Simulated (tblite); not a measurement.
**Run report: C₆H₁₃F₃Si, geometry relaxation (part 1 of 2)**

System: C₆H₁₃F₃Si, SMILES CC(C)[SiH2]CCC(F)(F)F.
Method: GFN2-xTB geometry optimisation, gas phase (tblite 0.8.0).

It belongs to a series of runs on one base structure; here: CH2 inserted into a Si-C bond.

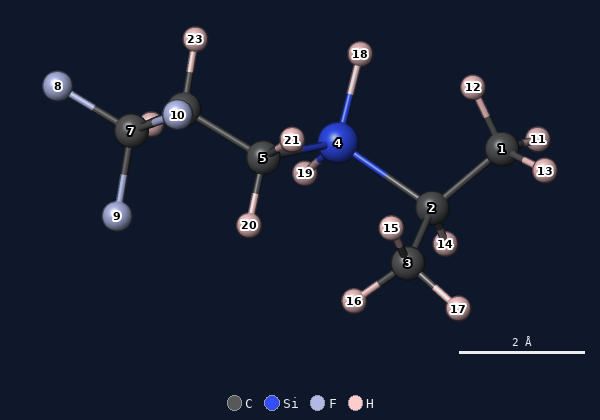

Fig. 1: The starting structure (ball-and-stick view, seen at a tilt; atoms are numbered from 1 in the order of the input). Bond lengths as drawn: C–C 1.49 to 1.53 Å, C–F 1.36 to 1.40 Å, C–H 1.10 to 1.14 Å, C–Si 1.85 to 1.88 Å and H–Si 1.47 to 1.49 Å.

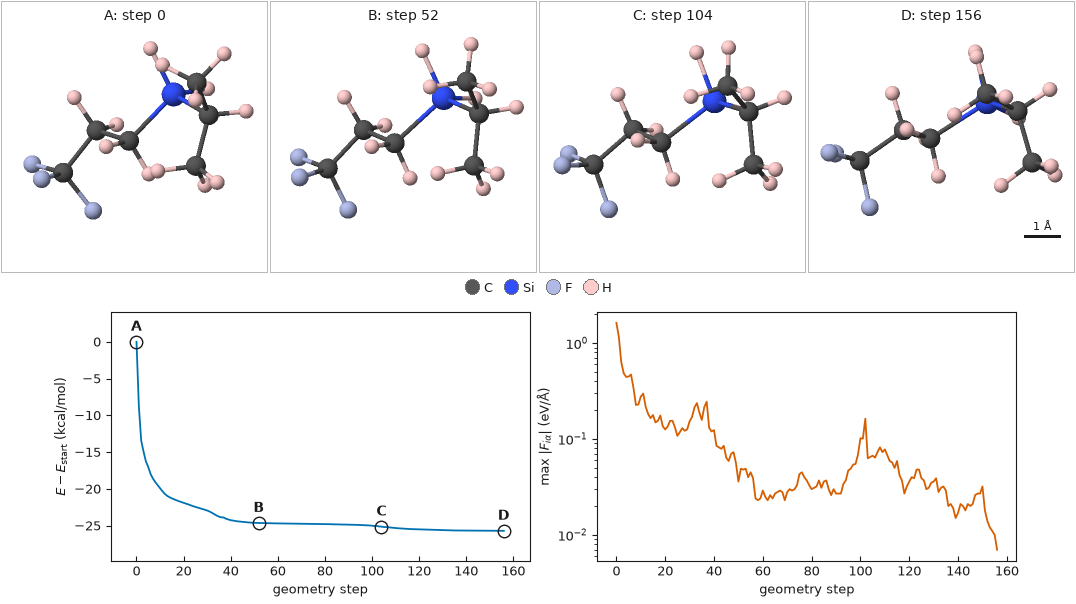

Fig. 2: Frames of the relaxation (ball-and-stick view, seen at a tilt) above the curves, on which the letters mark them (steps are counted from 0).

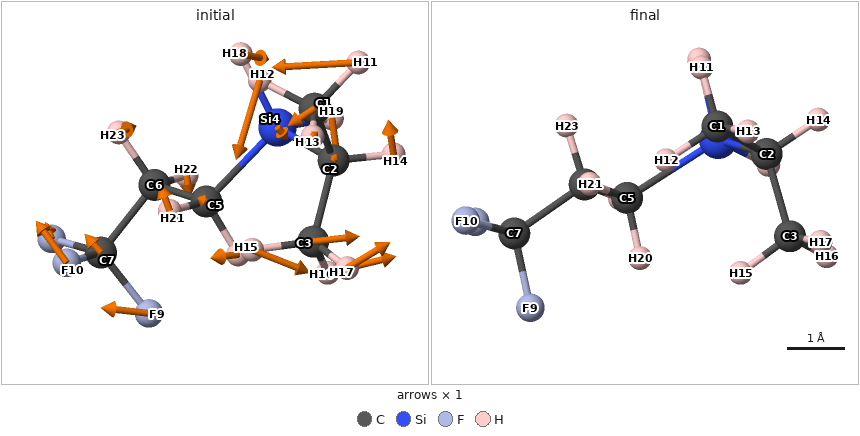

Fig. 3: Before (left) and after (right) the relaxation, at one scale (ball-and-stick view, seen at a tilt). The orange arrows give the displacements, at true length. The atom that moves furthest after the best rigid fit is H11 (1.54 Å). Largest moves by element: H 1.54 Å, F 0.95 Å, C 0.83 Å, Si 0.33 Å. Distances before and after: Si4–C5 1.846 → 1.908 Å, C7–F9 1.397 → 1.343 Å, C6–H23 1.136 → 1.091 Å, C7–F8 1.385 → 1.345 Å. Among the angles that change: C6–C7–F9 104.0° → 112.6°, F8–C7–F10 114.4° → 106.2°, F8–C7–F9 111.2° → 106.2°. After 156 geometry steps the energy has fallen by 25.7 kcal/mol. The largest force component goes from 1.6 to 0.007 eV/Å. (Atoms are counted from 1 in the order of the input.)

The input and output of the run follow.

Input file:
```
{"job": {"kind": "relax", "xc": "GFN2-xTB", "basis": "xTB"}, "charge": 0, "multiplicity": 1}
C     -2.751900     0.368600     1.109600
C     -2.056100    -0.052000    -0.145500
C     -1.524200     1.072300    -0.973800
Si    -0.573000    -1.096700     0.365900
C      0.932100    -0.111400    -0.049900
C      2.232400    -0.769700     0.307100
C      3.332600     0.194800    -0.123800
F      4.552000    -0.374400     0.205000
F      3.176700     0.289000    -1.508600
F      3.097000     1.402400     0.463400
H     -3.563300    -0.380600     1.312500
H     -2.012700     0.256000     1.941500
H     -3.189500     1.382500     1.069400
H     -2.695200    -0.725900    -0.740900
H     -0.835200     1.742600    -0.408900
H     -0.995800     0.622600    -1.837700
H     -2.340700     1.710100    -1.399500
H     -0.611500    -1.407000     1.805100
H     -0.645600    -2.364800    -0.406200
H      0.897100     0.072600    -1.144900
H      0.908400     0.879200     0.470500
H      2.332000    -1.751800    -0.182000
H      2.329700    -0.931400     1.427600
```

The first line tells a small driver script what to run in tblite; the rest is the geometry in Å.

Command:
```bash
OMP_NUM_THREADS=1 python <driver script> task.json out
```

What the program printed:
```
step      E/eV     max force
  0    -962.61551    2.093
  1    -962.99591    1.427
  2    -963.19848    0.720
  3    -963.26376    0.561
  4    -963.32091    0.550
  5    -963.35453    0.530
  6    -963.39576    0.490
  7    -963.42265    0.361
  8    -963.44360    0.254
  9    -963.46133    0.268
 10    -963.47929    0.287
 11    -963.49644    0.321
 12    -963.51202    0.306
 13    -963.52375    0.208
 14    -963.53206    0.184
 15    -963.53875    0.183
 16    -963.54466    0.160
 17    -963.55035    0.178
 18    -963.55573    0.209
 19    -963.56054    0.158
 20    -963.56497    0.155
 21    -963.56945    0.138
 22    -963.57443    0.157
 23    -963.57981    0.158
 24    -963.58489    0.140
 25    -963.58931    0.124
 26    -963.59337    0.134
 27    -963.59743    0.141
 28    -963.60164    0.135
 29    -963.60595    0.136
 30    -963.61059    0.164
 31    -963.61635    0.177
 32    -963.62367    0.228
 33    -963.63197    0.242
 34    -963.63996    0.193
 35    -963.64655    0.174
 36    -963.65061    0.227
 37    -963.65139    0.353
 38    -963.65911    0.156
 39    -963.66321    0.126
 40    -963.66757    0.161
 41    -963.67008    0.121
 42    -963.67262    0.103
 43    -963.67449    0.086
 44    -963.67595    0.092
 45    -963.67753    0.071
 46    -963.67906    0.074
 47    -963.68025    0.078
 48    -963.68143    0.091
 49    -963.68253    0.064
 50    -963.68321    0.042
 51    -963.68362    0.049
 52    -963.68401    0.050
 53    -963.68448    0.056
 54    -963.68494    0.050
 55    -963.68532    0.060
 56    -963.68562    0.039
 57    -963.68587    0.029
 58    -963.68609    0.028
 59    -963.68629    0.029
 60    -963.68647    0.032
 61    -963.68665    0.027
 62    -963.68682    0.025
 63    -963.68696    0.030
 64    -963.68707    0.034
 65    -963.68719    0.033
 66    -963.68731    0.029
 67    -963.68745    0.030
 68    -963.68759    0.028
 69    -963.68771    0.024
 70    -963.68784    0.029
 71    -963.68800    0.031
 72    -963.68820    0.031
 73    -963.68844    0.038
 74    -963.68870    0.036
 75    -963.68895    0.046
 76    -963.68924    0.049
 77    -963.68961    0.045
 78    -963.69002    0.040
 79    -963.69037    0.034
 80    -963.69064    0.033
 81    -963.69090    0.037
 82    -963.69120    0.038
 83    -963.69155    0.039
 84    -963.69191    0.036
 85    -963.69228    0.043
 86    -963.69267    0.045
 87    -963.69306    0.036
 88    -963.69339    0.031
 89    -963.69367    0.032
 90    -963.69393    0.032
 91    -963.69417    0.034
 92    -963.69442    0.035
 93    -963.69478    0.037
 94    -963.69529    0.052
 95    -963.69584    0.058
 96    -963.69644    0.056
 97    -963.69704    0.061
 98    -963.69778    0.056
 99    -963.69863    0.082
100    -963.70024    0.113
101    -963.70184    0.103
102    -963.70159    0.175
103    -963.70445    0.088
104    -963.70538    0.085
105    -963.70753    0.071
106    -963.70822    0.065
107    -963.70949    0.079
108    -963.71066    0.089
109    -963.71246    0.086
110    -963.71389    0.080
111    -963.71502    0.081
112    -963.71608    0.077
113    -963.71732    0.068
114    -963.71859    0.072
115    -963.71910    0.065
116    -963.71976    0.050
117    -963.72022    0.044
118    -963.72076    0.036
119    -963.72111    0.041
120    -963.72157    0.045
121    -963.72202    0.045
122    -963.72260    0.046
123    -963.72319    0.052
124    -963.72370    0.054
125    -963.72410    0.047
126    -963.72452    0.049
127    -963.72502    0.038
128    -963.72546    0.041
129    -963.72591    0.045
130    -963.72647    0.046
131    -963.72700    0.045
132    -963.72746    0.038
133    -963.72774    0.033
134    -963.72794    0.032
135    -963.72811    0.029
136    -963.72830    0.021
137    -963.72843    0.023
138    -963.72853    0.022
139    -963.72861    0.021
140    -963.72870    0.020
141    -963.72878    0.021
142    -963.72886    0.020
143    -963.72894    0.018
144    -963.72905    0.021
145    -963.72917    0.024
146    -963.72928    0.025
147    -963.72940    0.028
148    -963.72955    0.028
149    -963.72971    0.030
150    -963.72990    0.037
151    -963.73004    0.020
152    -963.73014    0.016
153    -963.73018    0.013
154    -963.73025    0.014
155    -963.73028    0.012
156    -963.73030    0.010
```

Trajectory as extended XYZ (Å, eV, eV/Å), 10 of the 157 frames kept, from step=0 to step=156:
```
23
Properties=species:S:1:pos:R:3:forces:R:3 step=0 energy=-962.61551
C    -2.7519    0.3686    1.1096   -0.8370  -0.4460   1.3400
C    -2.0561   -0.0520   -0.1455    0.2570  -0.9760  -0.2710
C    -1.5242    1.0723   -0.9738   -0.2460   1.2400  -1.2690
Si   -0.5730   -1.0967    0.3659   -0.4190  -1.6160   0.2650
C     0.9321   -0.1114   -0.0499    0.2580   1.0660  -0.2570
C     2.2324   -0.7697    0.3071    0.2630  -0.4930   1.3550
C     3.3326    0.1948   -0.1238   -0.8230  -1.4730  -0.3300
F     4.5520   -0.3744    0.2050   -1.0020   1.6300  -0.7250
F     3.1767    0.2890   -1.5086    1.2580   0.5840   1.5670
F     3.0970    1.4024    0.4634    1.3200  -0.9300  -0.8890
H    -3.5633   -0.3806    1.3125    0.5580   0.8650   0.0510
H    -2.0127    0.2560    1.9415   -1.0310   0.7650  -0.3060
H    -3.1895    1.3825    1.0694    0.2810  -0.5800   0.0820
H    -2.6952   -0.7259   -0.7409   -0.1030   0.6590  -0.0540
H    -0.8352    1.7426   -0.4089   -0.6400  -0.5430  -0.4850
H    -0.9958    0.6226   -1.8377   -0.2150   0.5980   0.3460
H    -2.3407    1.7101   -1.3995    0.5340  -0.4140   0.3930
H    -0.6115   -1.4070    1.8051    0.1020  -0.0900  -0.0960
H    -0.6456   -2.3648   -0.4062    0.2200   0.1750   0.1730
H     0.8971    0.0726   -1.1449    0.2770   0.0340   0.6780
H     0.9084    0.8792    0.4705   -0.0850  -0.7020  -0.4920
H     2.3320   -1.7518   -0.1820    0.2010   0.4770   0.1020
H     2.3297   -0.9314    1.4276   -0.1300   0.1700  -1.1770
23
Properties=species:S:1:pos:R:3:forces:R:3 step=17 energy=-963.55035
C    -2.8215    0.4072    1.1220    0.0210   0.0270  -0.0480
C    -2.0760   -0.0819   -0.1274   -0.0230  -0.0320  -0.0090
C    -1.6417    1.1091   -0.9885   -0.0250  -0.0590   0.0470
Si   -0.5992   -1.2271    0.3243    0.1550   0.0810   0.0350
C     0.9524   -0.1774   -0.0430    0.0740  -0.0280   0.0310
C     2.2988   -0.7921    0.3271   -0.0140   0.0810  -0.0780
C     3.4104    0.1391   -0.1279    0.0040  -0.0610   0.0820
F     4.6318   -0.3276    0.1844    0.0270  -0.0380  -0.0170
F     3.4084    0.3265   -1.4589    0.0120   0.0270   0.1050
F     3.3290    1.3575    0.4351   -0.0330  -0.0680  -0.0840
H    -3.5994   -0.2974    1.4004    0.0390  -0.0660   0.0950
H    -2.1529    0.5338    1.9685    0.0130   0.0510   0.0270
H    -3.2961    1.3659    0.9269   -0.0610   0.0180  -0.0210
H    -2.7955   -0.6461   -0.7246   -0.0140  -0.0790  -0.0630
H    -0.9905    1.7815   -0.4372   -0.0090   0.0080   0.0270
H    -1.1137    0.7692   -1.8753   -0.0380   0.0370  -0.0560
H    -2.5133    1.6773   -1.3064   -0.0350   0.0070  -0.0320
H    -0.5945   -1.5584    1.7516   -0.0510   0.0010   0.0770
H    -0.5218   -2.4909   -0.4154   -0.0760   0.0420  -0.1100
H     0.9716    0.0647   -1.1074    0.0300  -0.0080   0.0510
H     0.8509    0.7679    0.4936    0.0830   0.0070  -0.0330
H     2.4570   -1.7520   -0.1739   -0.0460   0.0930   0.0980
H     2.4009   -0.9219    1.4080   -0.0350  -0.0410  -0.1210
23
Properties=species:S:1:pos:R:3:forces:R:3 step=35 energy=-963.64655
C    -2.8481    0.4094    1.1331    0.0140  -0.0210   0.0080
C    -2.1164   -0.0781   -0.1169    0.0060   0.0650   0.0020
C    -1.7735    1.1154   -1.0070    0.0240   0.0200  -0.0500
Si   -0.5661   -1.1388    0.3014    0.0680   0.1580  -0.0290
C     1.0207   -0.1090   -0.0322   -0.0260  -0.0860  -0.0010
C     2.3302   -0.8115    0.3383   -0.1000   0.0400  -0.0540
C     3.5050    0.0573   -0.0715   -0.0640   0.0300  -0.0090
F     4.7007   -0.4618    0.2600   -0.0950  -0.0480   0.0080
F     3.5391    0.2623   -1.3977    0.0490  -0.0020  -0.0310
F     3.4574    1.2741    0.4947    0.0360   0.0020   0.0230
H    -3.3288   -0.4310    1.6288    0.0380   0.0600   0.1070
H    -2.1604    0.8885    1.8273   -0.0430  -0.0130   0.0130
H    -3.6163    1.1366    0.8652    0.0200  -0.0790   0.0200
H    -2.8272   -0.7000   -0.6733    0.0810  -0.0160  -0.0110
H    -1.1330    1.8297   -0.4980    0.0400  -0.0250   0.1040
H    -1.2619    0.7863   -1.9046    0.0140   0.0000  -0.1390
H    -2.6766    1.6450   -1.3020   -0.0690  -0.0170  -0.0390
H    -0.5810   -1.5501    1.7114    0.0020  -0.0190  -0.0450
H    -0.5317   -2.3031   -0.5954    0.0290  -0.0270   0.0580
H     1.0514    0.1069   -1.1038    0.0320   0.0470   0.0780
H     0.9764    0.8562    0.4805    0.0090  -0.1360  -0.0130
H     2.4186   -1.7615   -0.1935    0.0210   0.0420   0.0580
H     2.4169   -0.9959    1.4112   -0.0860   0.0250  -0.0590
```

The GFN2-xTB geometry optimisation behind this (23 atoms in its input) took 2.7 s on one thread of Arm Neoverse N1, with a peak memory of 0.18 GiB. The host was shared with other jobs, which can slow a run.
